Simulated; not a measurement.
# Run report: SiC4, single-point calculation

The run: single-point calculation of SiC4 (P-1, 10 atoms in the cell). Method and program: DFT PBE, scalar-relativistic, plane waves, PAW, no spin polarisation.

The structure was made by a generator, so it may or may not be a known phase. Figures and captions count atoms from 1; the log counts them from 0 in places.

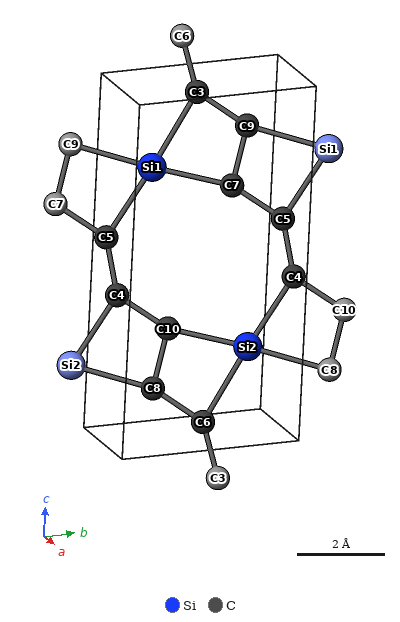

Fig. 1: The structure as given in the input (ball-and-stick view of the cell of the calculation, seen slightly off an axis; neighbours outside the cell are drawn fainter; atoms are numbered from 1 in the order of the input).

The input
```yaml
crystal:
  lattice:
    - [3.3396329798, 0.0, 0.0]
    - [1.4850849743, 3.8760445959, 0.0]
    - [1.5207059743, 1.2267528542, 8.7005685829]
  atoms:
    - { symbol: Si, position: [0.2575379589, 0.2579340995, 0.743981853] }
    - { symbol: Si, position: [0.7424620411, 0.7420659005, 0.256018147] }
    - { symbol: C, position: [0.0732505913, 0.5335248642, 0.9256175261] }
    - { symbol: C, position: [0.5786289709, 0.0210101668, 0.4242481946] }
    - { symbol: C, position: [0.4213710291, 0.9789898332, 0.5757518054] }
    - { symbol: C, position: [0.9267494087, 0.4664751358, 0.0743824739] }
    - { symbol: C, position: [0.3294036943, 0.7017583977, 0.6759871804] }
    - { symbol: C, position: [0.8432769792, 0.1906827786, 0.1761653458] }
    - { symbol: C, position: [0.1567230208, 0.8093172214, 0.8238346542] }
    - { symbol: C, position: [0.6705963057, 0.2982416023, 0.3240128196] }
basis:
  ecutwfc: 420
kpoints:
  mp_grid: { grid: [6, 4, 2] }
hamiltonian:
  xc: pbe
scf:
  occupations: { method: gaussian, width: 0.1 }
  lower_state_search: "off"
output:
  forces: true
  stress: true
  eigenvalues: true
```

Machine: 1 thread of Arm Neoverse V1, 24 GiB of memory available, shared host.

Launched with:
```bash
dft run input.yaml --threads 1 --pin off --max-ram 2560MiB --backend cpu --events-out ev --progress --plain --runs-dir out
```

The program's output
```
Engine: dft, aarch64-unknown-linux-gnu
Pseudopotentials: kind: paw
Pseudopotential: Si, paw, valence charge 4, recommended cutoff 420 eV (normal), Si.paw
Pseudopotential: C, paw, valence charge 4, recommended cutoff 420 eV (normal), C.paw
Functional definition: PBE
  parameter kappa = 0.804
  parameter beta = 0.06672455060314922
  exchange = pbe_x(kappa = kappa, mu = beta*pi^2/3)
  correlation = pbe_c(beta = beta)
Crystal: 10 atoms, lattice volume = 112.625 Å³
Basis set: ecut = 420 eV, 2191 PW (Γ), exchange–correlation on 48×60×120 points (8 copies of the dense FFT grid, shifted against one another)
Bands: 30, of which v1, the nominal top of the filled ones, is band 20 counted from 1 (19 counted from 0)
Symmetry: 2 space group operations
Space group: P-1 (ITA 2), of the structure as read, at distance tolerance 4.8e-5 Å
k-points: 28 of 48
Non-local potential: Si, projectors of the file, l = 0: 2, l = 1: 2, l = 2: 2
Non-local potential: C, projectors of the file, l = 0: 2, l = 1: 2, l = 2: 1
PAW form: soft (Blöchl's): semilocal exchange-correlation on the pseudo side does not see the compensation charge
PAW one-centre angular grid: Si, 110 points (default); XC on 64 Gauss nodes
PAW one-centre angular grid: C, 110 points (default); XC on 64 Gauss nodes
Initial density: superposition of atomic densities (neutral atoms: chi_scale 0, normalization atom), corrected by the library's trained network
Initial wavefunctions: pseudopotential atomic-orbital guess
Functional: x = pbe(κ = 0.804, μ = 0.2195149727645171), c = pbe(β = 0.06672455060314922)
SCF iter   1: F=—  HF=-3269.685530 eV  |F-HF|=—  |Δ(HF+E_count)|=         —  Δρ=7.50e-3  dr2=8.37e-2  ethr=1.77e-3  ⟨swp⟩=6.9  Hψ=4461  notcnv=0  defer=17
preconditioner: auto → LDOS  [metal: Δε(μ)=0.030 eV  Ē_g=11.887 eV  σ=0.100 eV  W_gap=0.17  n_scr=24 (ndim 8)  ℏωp=22.1 eV  f_vac=0.014  D(μ)=3.25/eV (n_scr^D=24)  β→1.0]
SCF iter   2: F=—  HF=-3269.675452 eV  |F-HF|=—  |Δ(HF+E_count)|=   1.01e-2  Δρ=2.09e-3  dr2=3.99e-3  ethr=2.09e-4  ⟨swp⟩=2.8  Hψ=1695  notcnv=0  defer=42
SCF iter   3: F=—  HF=-3269.675146 eV  |F-HF|=—  |Δ(HF+E_count)|=   3.06e-4  Δρ=8.06e-4  dr2=1.07e-3  ethr=9.98e-6  ⟨swp⟩=2.0  Hψ=1233  notcnv=0  defer=42
SCF iter   4: F=—  HF=-3269.674896 eV  |F-HF|=—  |Δ(HF+E_count)|=   2.50e-4  Δρ=2.39e-4  dr2=7.18e-5  ethr=2.67e-6  ⟨swp⟩=2.4  Hψ=1267  notcnv=0  defer=42
SCF iter   5: F=—  HF=-3269.674823 eV  |F-HF|=—  |Δ(HF+E_count)|=   7.29e-5  Δρ=5.18e-5  dr2=2.47e-6  ethr=1.79e-7  ⟨swp⟩=2.1  Hψ=1232  notcnv=0  defer=42
SCF iter   6: F=—  HF=-3269.674823 eV  |F-HF|=—  |Δ(HF+E_count)|=   9.78e-8  Δρ=1.53e-5  dr2=2.46e-7  ethr=6.18e-9  ⟨swp⟩=2.0  Hψ=1227  notcnv=0  defer=42
SCF iter   7: F=-3269.674823 eV  HF=-3269.674823 eV  |F-HF|=2.81e-10  |Δ(HF+E_count)|=   3.02e-8  Δρ=2.86e-6  dr2=7.54e-9  ethr=2.50e-10  ⟨swp⟩=11.6  Hψ=4525  notcnv=0
SCF 1 converged in 7 iterations: F = -3269.674823 eV  dr2 = 7.54e-9
  greatest PAW one-centre occupation: 0.685 electrons in one spin orbital (limit 2), on the C atom at site 8 (counted from 0), in its partial waves of l = 0
```

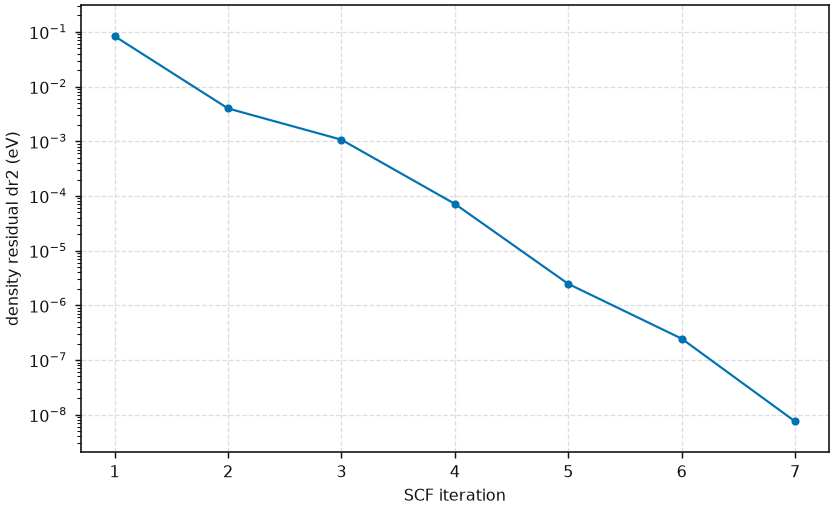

Fig. 2: Convergence of the self-consistent field: density residual dr2 against the SCF iteration. The residual falls at every step.

```
SCF converged after 7 iterations
Free energy (F): -3269.674823 eV
Harris-Foulkes:  -3269.674823 eV  (|F-HF|=2.81e-10)
Internal energy: -3269.658485 eV  (E = F + TS)
E sigma→0 (E₀):  -3269.666654 eV
Entropy (-TS):   -0.016338 eV (-1.634 meV/atom)
Fermi energy:    5.954965 eV
--- Per-component energies (eV) ---
  E_band       = -52.944793
  E_kinetic    = 795.037100
  E_local      = -1291.961061  (includes V_loc(G=0)·N_el)
  E_nonlocal   = 268.964234
  E_hartree    = 397.811613
  E_xc         = -491.137823
  E_vxc        = -564.694713  (∫ρ·V_xc dr)
  E_paw        = -1817.354834  (= ΣΔE_a)
  E_vpaw       = -55.913197  (= ΣTr[D̂ρ^β])
  E_aug_tail   = 0.000068  (compensation charges beyond the density's cutoff)
  E_ewald      = -1131.017781
  E_smearing   = -0.016338  (= −TS)
  E_closure    = -0.000000  (closes the sum)
  Σ components = -3269.674823   (vs F -3269.674823, Δ=0.00e0)
--- Forces (eV/Å), atoms counted from 1 ---
  atom   1  Si     0.02111515    -0.00104622    -0.06468736
  atom   2  Si    -0.02111515     0.00104622     0.06468736
  atom   3  C      0.05168375     0.17879225     0.13336344
  atom   4  C     -0.04846812    -0.03850298     0.16146943
  atom   5  C      0.04846812     0.03850298    -0.16146943
  atom   6  C     -0.05168375    -0.17879225    -0.13336344
  atom   7  C      0.15088484    -0.18643071     0.09254213
  atom   8  C      0.22660310    -0.00317649     0.02928792
  atom   9  C     -0.22660310     0.00317649    -0.02928792
  atom  10  C     -0.15088484     0.18643071    -0.09254213
  max |Σ_I F_I| component: 0.00e0 eV/Å
--- Stress (GPa, compression-positive) ---
       -1.158497       0.025504       0.567786
        0.025503      -1.930853      -0.036459
        0.567787      -0.036460       1.433711
  P = ⅓ Tr σ = -0.5519 GPa (-5.519 kbar)
--- Band table (eV; the first three rows and the last of 28) ---
  k-point 0: bands = ["-11.5334", "-10.8545", "-9.3999", "-6.5968", "-6.5394", "-2.6892", "-1.6871", "-1.5319", "-1.3460", "-0.3842", "-0.3139", "1.2884", "1.7108", "2.1742", "2.2963", "2.9050", "3.3969", "3.5323", "4.1890", "6.1788", "6.5143", "9.0293", "9.1064", "9.9832", "10.6341", "10.6685", "11.8664", "12.0929", "12.5212", "12.8666"]
  k-point 1: bands = ["-11.2817", "-11.2686", "-8.4591", "-8.3992", "-4.4275", "-4.2967", "-1.6988", "-1.6081", "-0.8582", "-0.6273", "0.7112", "0.9698", "1.6728", "1.7498", "2.4238", "2.5009", "3.7333", "3.8989", "4.6007", "4.6117", "8.1392", "8.2905", "9.6420", "9.7483", "10.3888", "10.6070", "11.3228", "11.6817", "12.4016", "12.5548"]
  k-point 2: bands = ["-11.2854", "-10.7413", "-9.1699", "-7.4477", "-5.6583", "-3.8931", "-3.5052", "-3.1233", "-0.3428", "0.3576", "0.8429", "1.1804", "2.1214", "2.1710", "2.7397", "2.9014", "3.7179", "4.4338", "5.2255", "5.5627", "7.1261", "8.4683", "9.0736", "9.4886", "9.7691", "11.1956", "12.3241", "12.5484", "12.8089", "13.0917"]
  k-point 27: bands = ["-10.4219", "-10.3854", "-8.3050", "-8.2930", "-4.8293", "-4.6069", "-3.4791", "-3.4300", "0.1410", "0.1551", "0.3107", "0.4589", "0.4882", "0.5853", "3.3333", "3.3604", "3.9751", "3.9898", "4.7636", "4.9827", "5.8708", "6.4286", "8.3260", "8.5269", "9.5869", "9.6849", "12.7193", "12.7222", "13.8018", "14.1365"]
```

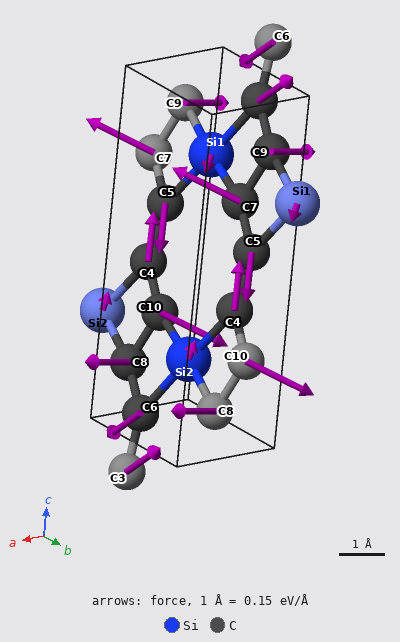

Fig. 3: Forces on the atoms as pink arrows (ball-and-stick view of the cell of the calculation, seen at an oblique angle; neighbours outside the cell are drawn fainter; atoms are numbered from 1 in the order of the input). The largest act on C7, C10 (0.26 eV/Å); C3, C6, C8, C9 (0.23 eV/Å); C4, C5 (0.17 eV/Å). The geometry is not a stationary point of this energy.

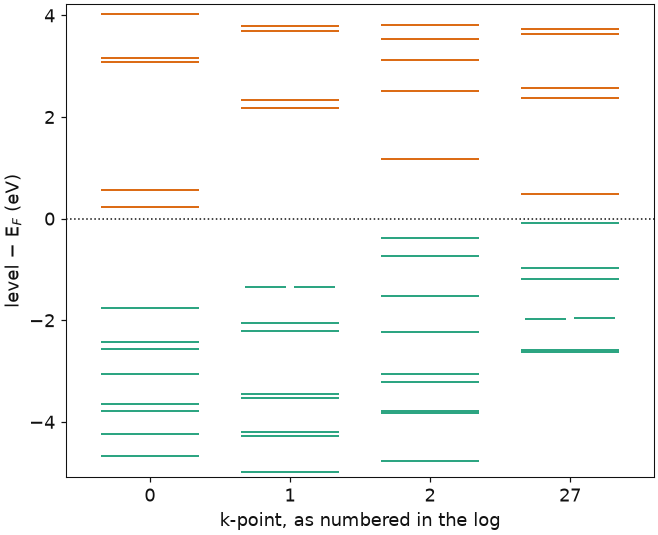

Fig. 4: Kohn–Sham levels near the Fermi level (dotted) at the few k-points that the log prints; levels within 0.02 eV of each other stand side by side. The system is metallic on the full mesh.

Summary

```tsv
quantity	value
outcome	converged
space group (tolerance 0.01 Å)	P-1 (2)
electrons treated	40
free energy	−3269.6748 eV
Fermi energy	5.955 eV
gap on the k-point mesh	none (metallic)
pressure	−0.55 GPa
largest force (length of the vector)	0.257 eV/Å
wall time	5.9 s
peak memory	0.36 GiB
```
